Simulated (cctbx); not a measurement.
# Structure factors of RhTe₂: free atoms against the crystal

RhTe₂ in the trigonal space group P3̄m1; a = 3.961 Å and c = 5.466 Å. Static structure factors of the conventional cell, from a PBE density from GPAW (a 450 eV cutoff and 7 × 7 × 4 k-points), are set against those of free spherical atoms at the same places. The cell and the atoms were relaxed with PBE first. The right panel gives the relative changes of the structure factors for X-rays and for electrons, without the weakest reflections.

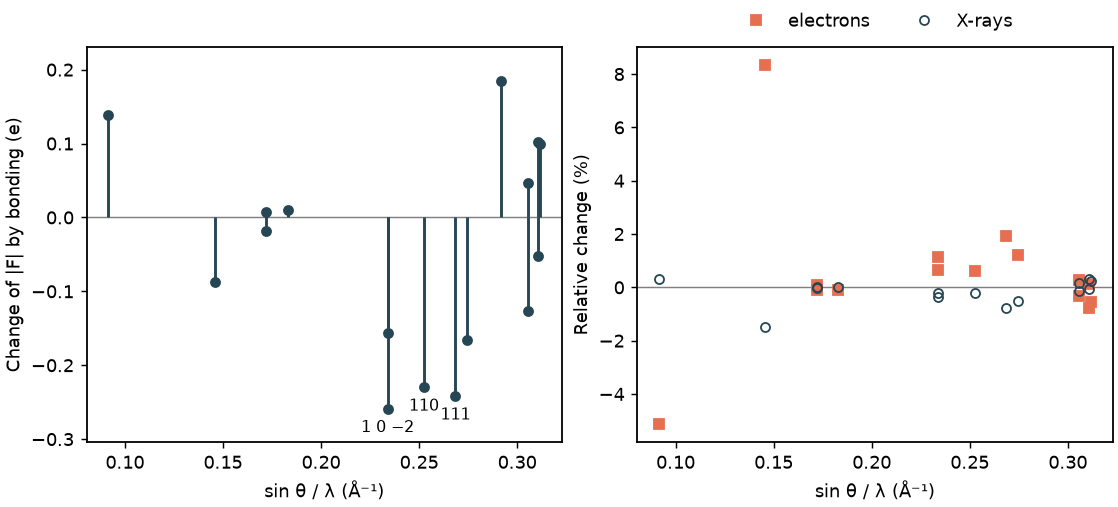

Among the reflections shown the largest change is on 1 0 −2: |F| goes from 73.03 to 72.77 e, a change of −0.4 %. Electrons feel the nuclei and the electrons together, and at low angles the two nearly cancel, so the same change of density weighs more: for electrons the structure factor of 100 changes by 8.3 %, for X-rays by −1.5 %.

Whether RhTe₂ takes this structure at room conditions isn't tested here.

Values given without a source come from calculations.

Measured cost of this study's runs, whether or not they are used above (Te2Rh), all on 1 thread of Intel Xeon at 2.80GHz (Skylake/Cascade Lake), shared host:

| program | run | level | atoms | k-mesh | cutoff | wall time |
| --- | --- | --- | --- | --- | --- | --- |
| GPAW | SCF and density | PBE | 3 | 7×7×4 | 450 eV | 24 s |
| cctbx | structure factors | – | – | – | – | 0.43 s |

Each time is that of one step. Some steps read the files of earlier runs, which need not all be listed here.
